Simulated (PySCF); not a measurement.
# Atomic calculation for Cu²⁺

Cu²⁺, configuration 1s2 2s2 2p6 3s2 3p6 3d8 4s1, multiplicity 4. Computed at this level: unrestricted wB97M-V, aug-cc-pVTZ-DK, spin-free X2C-1e, Gaussian nucleus (PySCF).

### Input
```python
from pyscf import gto, scf, dft, mp, cc
import basis_set_exchange as bse
mol = gto.M(atom="Cu 0 0 0", charge=2, spin=3, symmetry="D2h",
            basis=gto.basis.parse(bse.get_basis("aug-cc-pVTZ-DK", elements=["Cu"], fmt="nwchem")),
            nucmod="G")
mf = dft.UKS(mol, xc="WB97M_V").sfx2c1e()
mf.irrep_nelec = {'Ag': (6, 3), 'B1g': (1, 1), 'B2g': (1, 1), 'B3g': (1, 1), 'B1u': (2, 2), 'B2u': (2, 2), 'B3u': (2, 2)}
mf.kernel()
```

The script is an equivalent of what the driver set up; the driver started from orbitals of its own, so the log can be shorter than this script's would be, and it computed the properties (radii, ⟨L²⟩, response) afterwards. It held the occupations shell by shell, which the script's counts by irreducible representation don't always enforce.

### Log (extracts)
```
damping factor = 0
level_shift factor = 0
DIIS = <class 'pyscf.scf.diis.CDIIS'>
diis_start_cycle = 1
diis_space = 10
diis_damp = 0
SCF conv_tol = 1e-09
SCF conv_tol_grad = None
number electrons alpha = 15  beta = 12
XC functionals = WB97M_V
    N. Mardirossian and M. Head-Gordon.,  J. Chem. Phys. 144, 214110 (2016)
NLC functional = WB97M_V
cycle= 1 E= -1653.332689002  delta_E= -0.00984  |g|= 0.0639  |ddm|= 0.397
cycle= 2 E= -1653.33279377499  delta_E= -0.000105  |g|= 0.0644  |ddm|= 0.149
cycle= 3 E= -1653.33327794713  delta_E= -0.000484  |g|= 0.00369  |ddm|= 0.0404
cycle= 4 E= -1653.33328290049  delta_E= -4.95e-06  |g|= 0.000528  |ddm|= 0.0208
cycle= 5 E= -1653.33328298915  delta_E= -8.87e-08  |g|= 3.33e-05  |ddm|= 0.00232
cycle= 6 E= -1653.33328298948  delta_E= -3.29e-10  |g|= 1.27e-06  |ddm|= 4.08e-05
converged SCF energy = -1653.33328298948  <S^2> = 3.7506416  2S+1 = 4.0003208
```

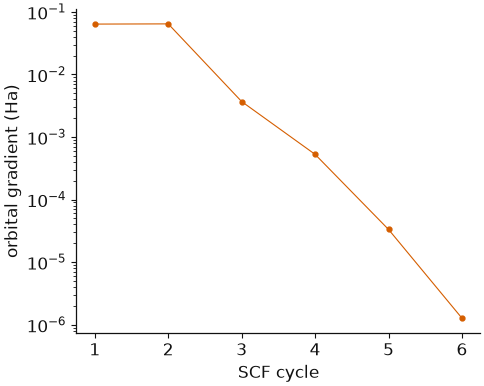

*Convergence: orbital gradient against the SCF cycle.*

The residual falls almost steadily, with no more than small rises or pauses. It goes from 0.064 to 1.3×10⁻⁶ in 6 steps.

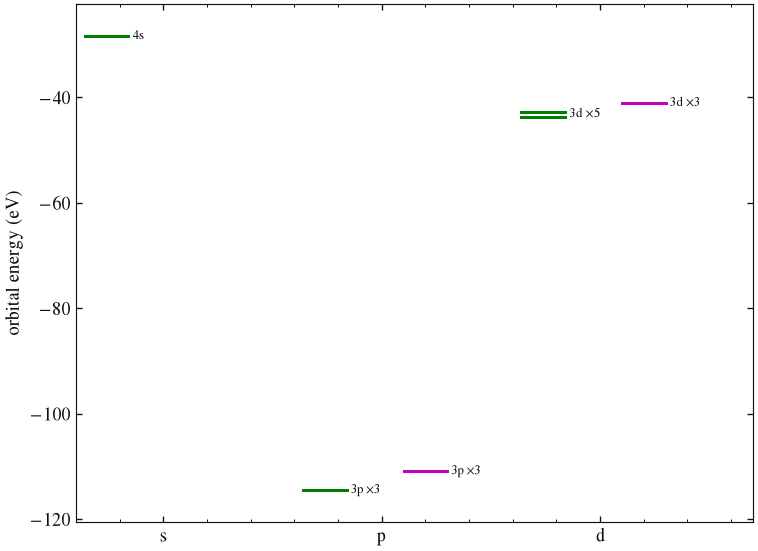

*Orbital energies of the mean field, from the top down to −114.5 eV, by angular momentum, α spin at the left of each column and β at the right; ×n counts the orbitals under one label.*

The highest filled orbital is 4s α at −28.4 eV, the lowest empty one d β at −27.4 eV.

### Results in brief

```
      quantity                      value
       outcome                  converged
  total energy         −1653.3333 hartree
          ⟨S²⟩                      3.751
          ⟨L²⟩                      12.01
SCF iterations                          6
      hardware  1 CPU thread, shared host
      CPU time     12 s (integrals apart)
```

### Remarks

This is not the ground configuration of the species.
